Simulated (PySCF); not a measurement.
## C6H9O (charge −1): NMR shielding calculation

- system: C6H9O, charge −1
- method: GIAO PBE0/pcSseg-1 NMR shielding, non-relativistic, IEF-PCM chloroform (PySCF 2.14.0)

The geometry comes from this level: GFN2-xTB. Figures and captions count atoms from 1; the log counts them from 0 in places.

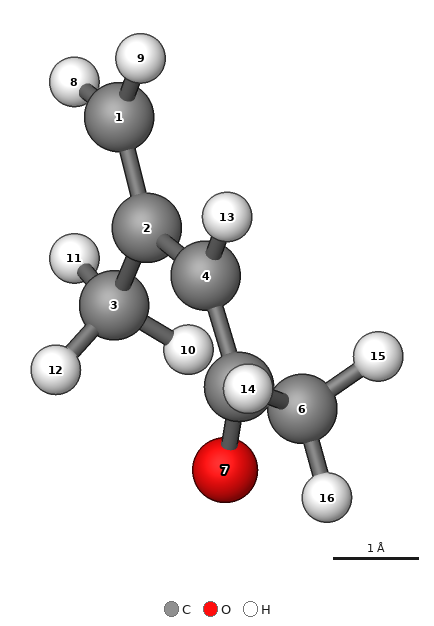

**Figure 1.** The structure (ball-and-stick view, seen at a tilt; atoms are numbered from 1 in the order of the input). Bond lengths as drawn: C–C 1.35 to 1.55 Å, C–H 1.08 to 1.09 Å and C–O 1.26 Å.

**Input file**
```
{"job": {"xc": "PBE0", "basis": "pcSseg-1", "solvent": "chloroform", "kind": "nmr", "pop": true}, "charge": -1, "multiplicity": 1}
C     -1.954804     1.390149     0.311380
C     -1.133615     0.337105     0.108755
C     -1.729025    -1.031245    -0.079522
C      0.282607     0.457758     0.067859
C      1.214926    -0.543847    -0.143322
C      2.684123    -0.045385    -0.127354
O      1.028420    -1.769409    -0.341285
H     -3.030251     1.284818     0.340081
H     -1.573594     2.390587     0.455136
H     -1.367218    -1.469618    -1.007356
H     -2.820610    -0.991280    -0.093784
H     -1.403544    -1.690544     0.724184
H      0.673005     1.461721     0.216245
H      2.928382     0.395022     0.840190
H      2.840409     0.711191    -0.897243
H      3.356004    -0.882848    -0.313316
```

The first line tells a small driver script what to run in PySCF; the rest is the geometry in Å.

Launched with:
```bash
OMP_NUM_THREADS=1 python <driver script> task.json out
```

**Output**
```
coarse grid: 13184 points
cycle   1  E = -308.7192475218  dE =  7.714e-01  |g| = 8.943e-01  |ddm| = 3.610e+00
cycle   2  E = -308.4356646257  dE =  2.836e-01  |g| = 1.499e+00  |ddm| = 3.216e+00
cycle   3  E = -308.8776305376  dE = -4.420e-01  |g| = 2.814e-01  |ddm| = 2.531e+00
cycle   4  E = -308.8957708686  dE = -1.814e-02  |g| = 5.115e-02  |ddm| = 3.209e-01
cycle   5  E = -308.8962467570  dE = -4.759e-04  |g| = 2.606e-02  |ddm| = 6.324e-02
cycle   6  E = -308.8964135912  dE = -1.668e-04  |g| = 4.630e-03  |ddm| = 2.695e-02
cycle   7  E = -308.8964186707  dE = -5.080e-06  |g| = 1.005e-03  |ddm| = 5.705e-03
final grid: 126808 points
cycle   8  E = -308.9493864029  dE = -2.922e-05  |g| = 1.187e-02  |ddm| = 3.954e-02
cycle   9  E = -308.9493317465  dE =  5.466e-05  |g| = 2.047e-02  |ddm| = 3.002e-02
cycle  10  E = -308.9494163104  dE = -8.456e-05  |g| = 2.532e-03  |ddm| = 2.147e-02
cycle  11  E = -308.9494176544  dE = -1.344e-06  |g| = 1.546e-04  |ddm| = 2.513e-03
cycle  12  E = -308.9494176570  dE = -2.652e-09  |g| = 1.146e-04  |ddm| = 2.533e-04
cycle  13  E = -308.9494176602  dE = -3.163e-09  |g| = 2.362e-05  |ddm| = 1.038e-04
cycle  14  E = -308.9494176603  dE = -1.179e-10  |g| = 9.742e-06  |ddm| = 3.130e-05
```

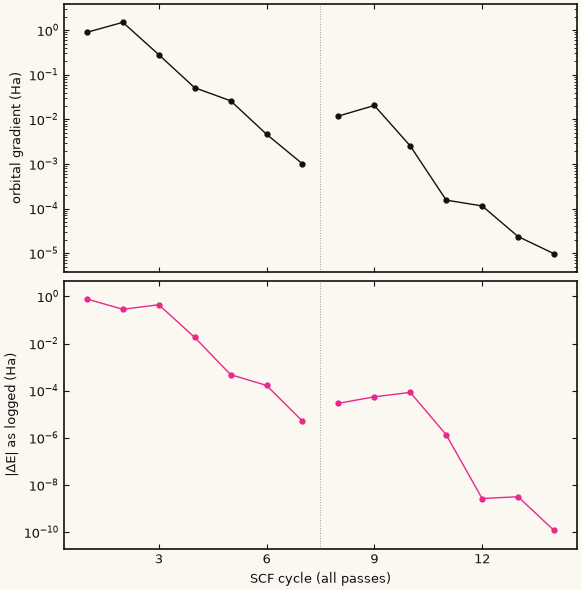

**Figure 2.** Convergence of the self-consistent field: orbital gradient and size of the energy change against the SCF cycle. The dotted line marks the change from a coarse to the final integration grid. The first 7 cycles use a coarse grid, the final grid takes over at cycle 8, and the field converges after 14 cycles in all.

```
converged SCF energy = -308.9494176603

GIAO shielding tensors (ppm)
atom      isotropic    diamagn.    paramagn.     s11        s22        s33       span
  0 C      108.932     253.262    -144.330     35.267    137.046    154.482    119.215
  1 C       30.230     256.444    -226.215    -81.518      7.681    164.526    246.045
  2 C      159.595     246.288     -86.693    147.029    155.379    176.376     29.346
  3 C       99.059     258.212    -159.153     18.685    131.456    147.035    128.350
  4 C        8.679     243.415    -234.736    -85.509     12.794     98.752    184.261
  5 C      154.198     251.788     -97.590    113.579    156.711    192.303     78.724
  6 O      -46.363     407.678    -454.041   -364.287   -105.280    330.478    694.765
  7 H       28.657      31.883      -3.227     26.430     26.475     33.066      6.636
  8 H       28.341      33.303      -4.962     25.940     26.749     32.332      6.392
  9 H       28.964      30.736      -1.772     24.514     29.221     33.157      8.644
 10 H       30.420      30.007       0.413     26.614     29.866     34.781      8.166
 11 H       29.346      30.487      -1.141     25.513     28.809     33.717      8.204
 12 H       27.226      37.092      -9.866     24.270     24.479     32.930      8.660
 13 H       29.465      30.486      -1.021     25.892     29.463     33.041      7.149
 14 H       29.478      30.531      -1.054     25.873     29.531     33.029      7.156
 15 H       31.154      30.205       0.949     28.353     29.782     35.326      6.973
```

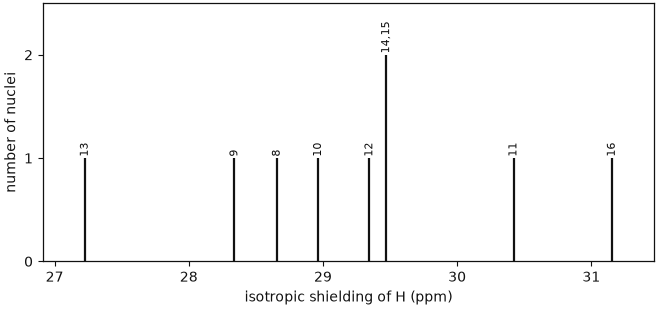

**Figure 3.** Isotropic shieldings of the hydrogen nuclei in this fixed geometry, labelled by atom number; shielding grows to the right, so chemical shift grows to the left. The least shielded is H13 (27.2 ppm), the most shielded H16 (31.2 ppm).

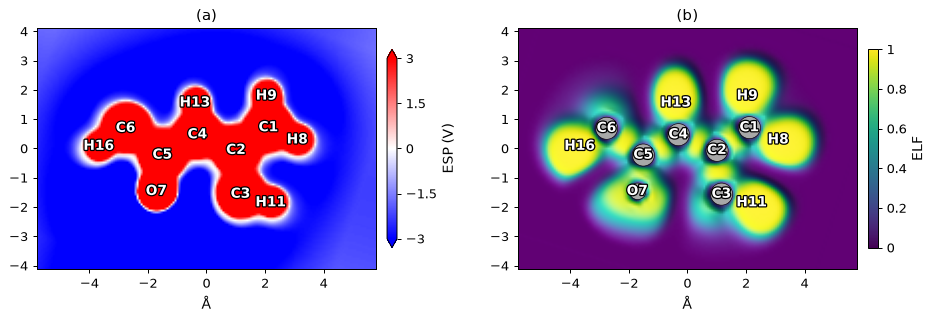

**Figure 4.** (a) molecular electrostatic potential; (b) electron localisation function on the plane of atoms C2, C1 and H8. Grey discs, where drawn, cover atomic cores. The section cuts through C, O and H sites. C–O (1.26 Å): the ELF peaks at about 0.85 between the atoms (a double or triple bond). C–C (1.35 Å): the ELF peaks at about 0.95 between the atoms; a multiple bond by its length, whose ELF region spreads away from the axis. C–H (1.08 Å): the ELF climbs to about 1 towards the hydrogen, as it does in any bond to H (a covalent bond by its length). C–C (1.42 Å): the ELF peaks at about 0.95 between the atoms, which marks localised, shared-pair bonding.

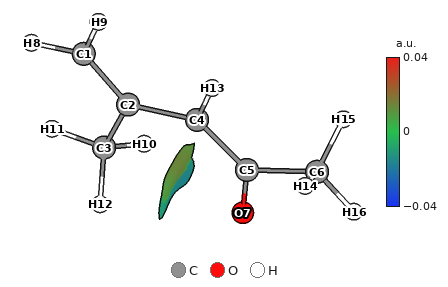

**Figure 5.** Non-covalent interaction (NCI) plot: the surface where the reduced density gradient is 0.5, for densities under 0.05 a.u., coloured by sign(λ₂)ρ; seen at an oblique angle.

**Key numbers**

| quantity | value |
| --- | --- |
| outcome | converged |
| total energy | −308.949418 hartree |
| HOMO | −3.34 eV |
| LUMO | 1.86 eV |
| isotropic shielding, C | 8.7 to 159.6 ppm |
| isotropic shielding, O | −46.4 ppm |
| isotropic shielding, H | 27.2 to 31.2 ppm |
| hardware | 1 CPU thread, shared host |
| wall time | 24 s |
| peak memory | 0.83 GiB |

Hardware used: one thread of Arm Neoverse V2. The machine was shared with other jobs.
